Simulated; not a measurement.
# Amorphous HfO₂: distribution of bond angles

Amorphous HfO₂ at 8.85 g/cm³. 66 atoms were held at 5000 K as a melt, then quenched to 300 K at 5 K/ps, with the pair potential of Pedone and co-workers (2006); then Hf took the place of Zr. After that the atoms were relaxed with revPBE in the fixed cell. At this density revPBE finds a pressure of −4.7 GPa: the cell would rather shrink.

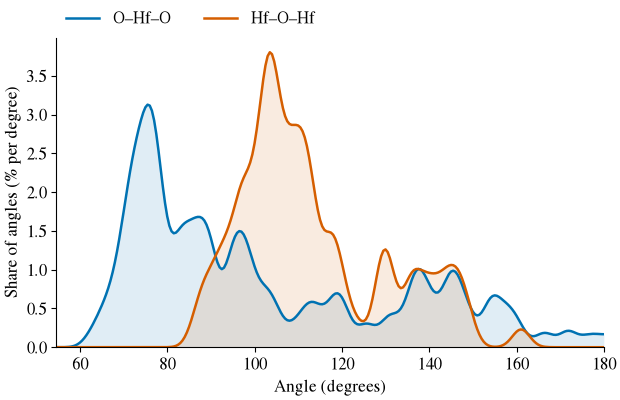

The O–Hf–O angles average 102.1° with a standard deviation of 30.0°; 14 of the 22 Hf atoms have seven neighbours and 8 six, counted to 2.9 Å. The Hf–O–Hf angles average 113.2° with a standard deviation of 16.9°. The curves are smoothed by 2°.

Values given without a source come from calculations.

Cost of the run (relaxation of atoms, revPBE, HfO2, 66 atoms, k-mesh 1×1×1, cutoff 420 eV): 80 s of wall time on 4 threads of Arm Neoverse V2, shared host.
